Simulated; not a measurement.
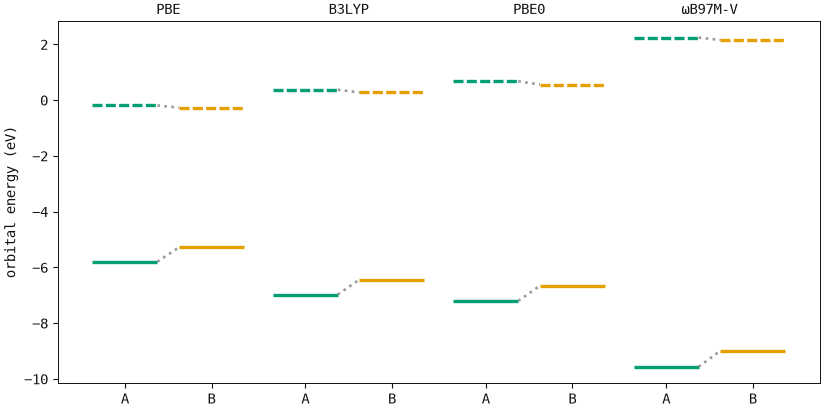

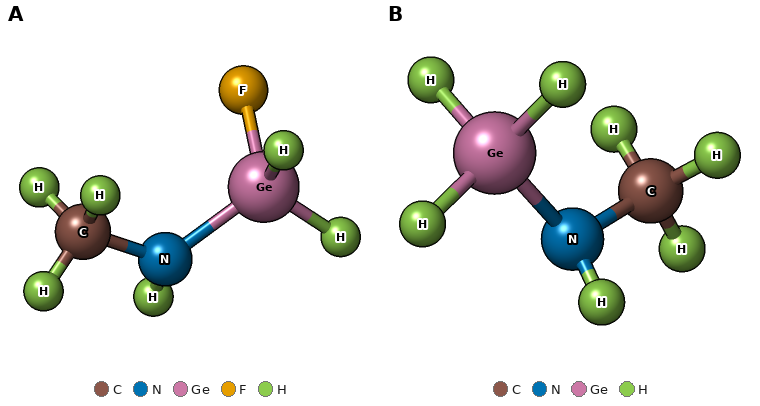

One change: A, CH₆FGeN (SMILES C[NH][GeH2][F]), becomes B, CH₇GeN (SMILES C[NH][GeH3]). F on Ge is replaced by H. HOMO (solid) and LUMO (dashed) computed in def2-TZVPP at PBE0-D4/def2-TZVP geometries, both minima by their frequencies, gas phase. Empty levels above zero depend strongly on the basis.

> What does the change do to HOMO and LUMO?

PBE: the HOMO rises by 0.52 eV, the LUMO falls by 0.08 eV, and the separation goes from 5.61 to 5.01 eV. B3LYP: the HOMO rises by 0.54 eV, the LUMO falls by 0.09 eV, and the separation goes from 7.35 to 6.71 eV. PBE0: the HOMO rises by 0.54 eV, the LUMO falls by 0.12 eV, and the separation goes from 7.88 to 7.22 eV. ωB97M-V: the HOMO rises by 0.57 eV, the LUMO falls by 0.09 eV, and the separation goes from 11.81 to 11.15 eV.

> Do the functionals agree on the effect?

They agree on the direction for both levels; the HOMO shift lies between 0.52 and 0.57 eV and the LUMO shift between −0.12 and −0.08 eV, while the separations themselves differ by up to 6.2 eV between functionals.

Caveats: one conformer of each flexible molecule.
